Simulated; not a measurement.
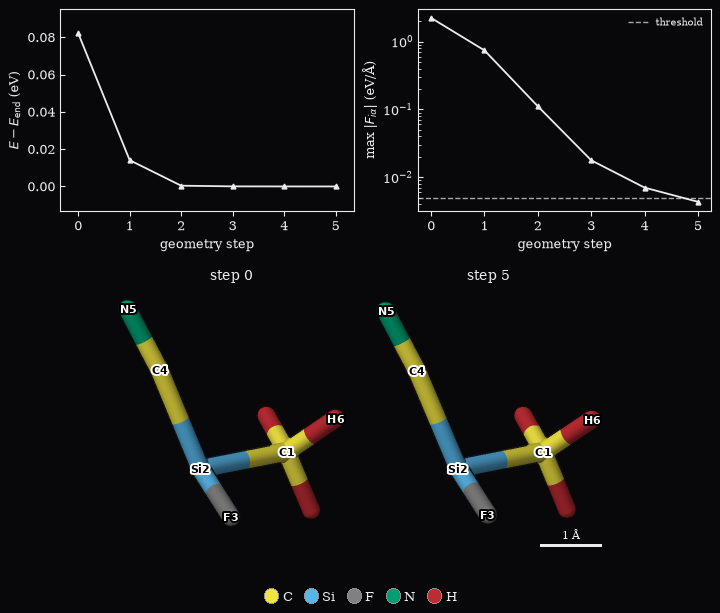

First and last geometry of a relaxation of C$_{2}$H$_{3}$FNSi (multiplicity 2), with the history of the run. A stick model, seen from a free direction.

The start comes from PBE-D4/def2-SVP.

All numbers below come from UKS PBE0-D4/def2-TZVP.

Input
```yaml
crystal:
  periodic: [false, false, false]
  atoms:
    - {symbol: C, position_ang: [-0.729388, -0.697572, 0.619239]}
    - {symbol: Si, position_ang: [0.652930, 0.551086, 0.411754]}
    - {symbol: F, position_ang: [2.115576, -0.177041, 0.572703]}
    - {symbol: C, position_ang: [0.585509, 1.279012, -1.298351]}
    - {symbol: N, position_ang: [0.501847, 1.846558, -2.325498]}
    - {symbol: H, position_ang: [-0.597359, -1.519548, -0.115758]}
    - {symbol: H, position_ang: [-0.727323, -1.127181, 1.640238]}
    - {symbol: H, position_ang: [-1.709591, -0.212414, 0.439772]}
basis:
  gaussian: {orbitals: def2-TZVP}
magnetization: {spin_polarized: true, initial_magnetization: 1}
hamiltonian: {xc: pbe0, dispersion: d4}
relax: {f_tol: 0.005, max_steps: 150}
```

Launched with:
```bash
dft run in.yaml --threads 4 --pin off --events-out ev --progress --plain --max-ram 10444MiB
```

Q: Read the history and describe the run.

A: It converged. The largest move after the best rigid fit is that of F3, 0.049 Å. Largest moves by element: F 0.049 Å, N 0.038 Å, H 0.030 Å, Si 0.015 Å, C 0.015 Å. Some distances before and after: Si2–F3 1.642 → 1.597 Å, C4–N5 1.176 → 1.154 Å, C1–Si2 1.874 → 1.853 Å, C1–H6 1.111 → 1.094 Å. Over 5 geometry steps the energy falls by 0.082 eV. Largest force component: 2.2 eV/Å at the start, 0.0044 eV/Å at the end. The run took 18 s on 4 threads of Intel Xeon @ 2.80GHz, with other jobs on the host.

```csv
step,"E − E(0), eV","largest force component, eV/Å"
0,0.0000,2.2257
1,-0.0681,0.7400
2,-0.0817,0.1111
3,-0.0821,0.0178
4,-0.0822,0.0070
5,-0.0822,0.0044
```
